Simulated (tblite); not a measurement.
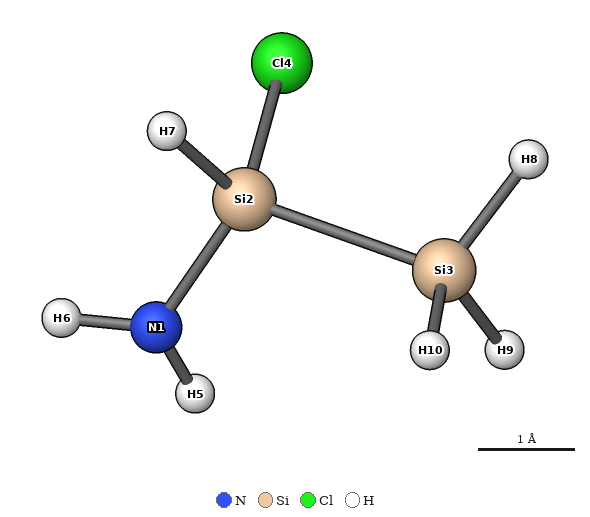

*The starting structure (ball-and-stick view, seen at a tilt; atoms are numbered from 1 in the order of the input).*

Bond lengths as drawn: Cl–Si 2.08 Å, H–N 1.01 Å, H–Si 1.48 to 1.49 Å, N–Si 1.71 Å and Si–Si 2.34 Å.

# Nudged elastic band of Si₂NH₆Cl

Si₂NH₆Cl, SMILES N[SiH]([SiH3])Cl, computed with GFN2-xTB, R-SCC, ddCOSMO solvent (tblite 0.8.0).

The geometry comes from this level: PBE0-D4/def2-TZVP.

## What the program printed
```
dihedral: start 295.0, end 54.7 degrees
      Step     Time          Energy          fmax
BFGS:    0 18:14:21     -382.204632        0.105053
BFGS:    1 18:14:24     -382.204843        0.080026
BFGS:    2 18:14:25     -382.205145        0.076081
BFGS:    3 18:14:28     -382.205353        0.098226
BFGS:    4 18:14:30     -382.205788        0.107557
BFGS:    5 18:14:32     -382.205928        0.065675
BFGS:    6 18:14:34     -382.206003        0.035754
converged: True
image  dihedral   E - E(start)/(eV)
   0     295.0        0.00000
   1     315.1        0.00005
   2     335.1        0.00204
   3     354.9        0.00335
   4      14.9        0.00299
   5      35.1        0.00162
   6      54.7       -0.00011
barrier forward 0.00335, backward 0.00345 eV
```

## The last band as extended XYZ (Å, eV, eV/Å)
```
10
Properties=species:S:1:pos:R:3 image=0 energy=-382.20935
N    -0.4987    1.6258   -0.5164
Si   -0.0309    0.0089   -0.8294
Si    0.6662   -1.0183    1.1173
Cl   -1.6663   -1.0870   -1.6392
H    -0.8568    1.8997    0.3843
H    -0.8937    2.2044   -1.2420
H     0.8322    0.0868   -2.0071
H     0.8858   -2.4581    0.9386
H    -0.2873   -0.8761    2.2266
H     1.9326   -0.4374    1.5702
10
Properties=species:S:1:pos:R:3 image=1 energy=-382.20931
N    -0.4088    1.6393   -0.5489
Si   -0.0734   -0.0165   -0.8273
Si    0.6530   -1.0282    1.1172
Cl   -1.8276   -1.0131   -1.5063
H    -0.6952    1.9677    0.3591
H    -0.8014    2.2231   -1.2716
H     0.7239   -0.0409   -2.0528
H     1.2028   -2.3666    0.8737
H    -0.4053   -1.1866    2.1245
H     1.7149   -0.2295    1.7355
10
Properties=species:S:1:pos:R:3 image=2 energy=-382.20731
N    -0.3175    1.6449   -0.5862
Si   -0.1201   -0.0398   -0.8227
Si    0.6384   -1.0350    1.1188
Cl   -1.9767   -0.9241   -1.3706
H    -0.5311    2.0225    0.3227
H    -0.7081    2.2319   -1.3073
H     0.6043   -0.1611   -2.0871
H     1.4911   -2.1954    0.8398
H    -0.4417   -1.5052    1.9970
H     1.4444   -0.0900    1.8986
10
Properties=species:S:1:pos:R:3 image=3 energy=-382.20600
N    -0.2299    1.6418   -0.6288
Si   -0.1661   -0.0595   -0.8153
Si    0.6236   -1.0406    1.1214
Cl   -2.1105   -0.8198   -1.2293
H    -0.3649    2.0646    0.2753
H    -0.6169    2.2331   -1.3482
H     0.4756   -0.2727   -2.1118
H     1.7311   -1.9601    0.8428
H    -0.3966   -1.8101    1.8459
H     1.1376   -0.0279    2.0511
10
Properties=species:S:1:pos:R:3 image=4 energy=-382.20636
N    -0.1455    1.6321   -0.6756
Si   -0.2089   -0.0744   -0.8052
Si    0.6081   -1.0452    1.1248
Cl   -2.2267   -0.7028   -1.0824
H    -0.1988    2.0932    0.2181
H    -0.5285    2.2266   -1.3943
H     0.3375   -0.3752   -2.1276
H     1.9081   -1.6779    0.8847
H    -0.2752   -2.0799    1.6772
H     0.8129   -0.0477    2.1835
10
Properties=species:S:1:pos:R:3 image=5 energy=-382.20773
N    -0.0650    1.6159   -0.7262
Si   -0.2510   -0.0848   -0.7923
Si    0.5918   -1.0487    1.1289
Cl   -2.3226   -0.5734   -0.9323
H    -0.0331    2.1093    0.1511
H    -0.4442    2.2127   -1.4450
H     0.1910   -0.4685   -2.1320
H     2.0123   -1.3680    0.9658
H    -0.0860   -2.2970    1.4984
H     0.4899   -0.1488    2.2866
10
Properties=species:S:1:pos:R:3 image=6 energy=-382.20946
N     0.0140    1.5936   -0.7839
Si   -0.3037   -0.0885   -0.7703
Si    0.5753   -1.0464    1.1372
Cl   -2.4054   -0.4387   -0.7903
H     0.1356    2.1093    0.0727
H    -0.3627    2.1915   -1.5034
H     0.0423   -0.5541   -2.1120
H     2.0391   -1.0398    1.0744
H     0.1513   -2.4405    1.3114
H     0.1972   -0.3376    2.3672
```

This output came from the following input.

## The input (run.py)
```python
import json
import numpy as np
from ase import Atoms
from ase.units import Bohr
from tblite.ase import TBLite
from ase.units import Debye
from ase.optimize import BFGS
from ase.mep import NEB

molecule = Atoms(["N", "Si", "Si", "Cl", "H", "H", "H", "H", "H", "H"], positions=Bohr * np.array([
    [-0.945619, 3.099907, -0.900643],
    [-0.167619, 0.046109, -1.577354],
    [1.281234, -1.947930, 2.085502],
    [-3.155087, -2.146351, -2.907155],
    [-2.015960, 3.509788, 0.619641],
    [-1.242684, 4.350716, -2.306411],
    [1.680155, 0.113384, -3.681564],
    [1.648219, -4.691434, 1.615905],
    [-0.635137, -1.613448, 4.118658],
    [3.709343, -0.817496, 2.939280],
]))
start = molecule.get_positions()

molecule.calc = TBLite(
    method="GFN2-xTB",
    accuracy=0.1,
    solvation=("ddX", 4.81, "cosmo"),
    verbosity=0,
)
BFGS(molecule, logfile=None).run(fmax=0.01, steps=300)
end = molecule.copy()
ids, moving = [7, 2, 1, 6], [0, 3, 4, 5, 6]
end.rotate_dihedral(*ids, 120, indices=moving)
end.calc = TBLite(
    method="GFN2-xTB",
    accuracy=0.1,
    solvation=("ddX", 4.81, "cosmo"),
    verbosity=0,
)
BFGS(end, logfile=None).run(fmax=0.01, steps=300)
print(f"dihedral: start {molecule.get_dihedral(*ids):.1f}, end {end.get_dihedral(*ids):.1f} degrees")
images = [molecule]
span = (end.get_dihedral(*ids) - molecule.get_dihedral(*ids)) % 360
for n in range(1, 6):
    im = molecule.copy()
    im.rotate_dihedral(*ids, span * n / 6, indices=moving)
    im.calc = TBLite(
    method="GFN2-xTB",
    accuracy=0.1,
    solvation=("ddX", 4.81, "cosmo"),
    verbosity=0,
)
    images.append(im)
images.append(end)
neb = NEB(images, k=0.1, climb=True, method="improvedtangent", remove_rotation_and_translation=True)
opt = BFGS(neb, logfile="-")
done = opt.run(fmax=0.05, steps=100)
e = np.array([im.get_potential_energy() for im in images])
print("converged:", done)
print("image  dihedral   E - E(start)/(eV)")
for n, im in enumerate(images):
    print(f"{n:4d} {im.get_dihedral(*ids):9.1f} {(e[n] - e[0]):14.5f}")
print(f"barrier forward {(e.max() - e[0]):.5f}, backward {(e.max() - e[-1]):.5f} eV")
json.dump(dict(energy=molecule.get_potential_energy(), forces=molecule.get_forces().tolist(), dipole=molecule.get_dipole_moment().tolist(), charges=molecule.get_charges().tolist(),
               symbols=molecule.get_chemical_symbols(), start=start.tolist(), final=molecule.positions.tolist(), success=bool(done), scan_energies=e.tolist(), frames=[im.positions.tolist() for im in images]), open("results.json", "w"))
```

Command:
```bash
python run.py
```

## Summary

```csv
quantity,value
outcome,converged
hardware,"1 thread of Intel Xeon @ 2.50GHz (Skylake/Cascade Lake), 189 GiB of memory available, shared host"
wall time,44 s
peak memory,0.092 GiB
```
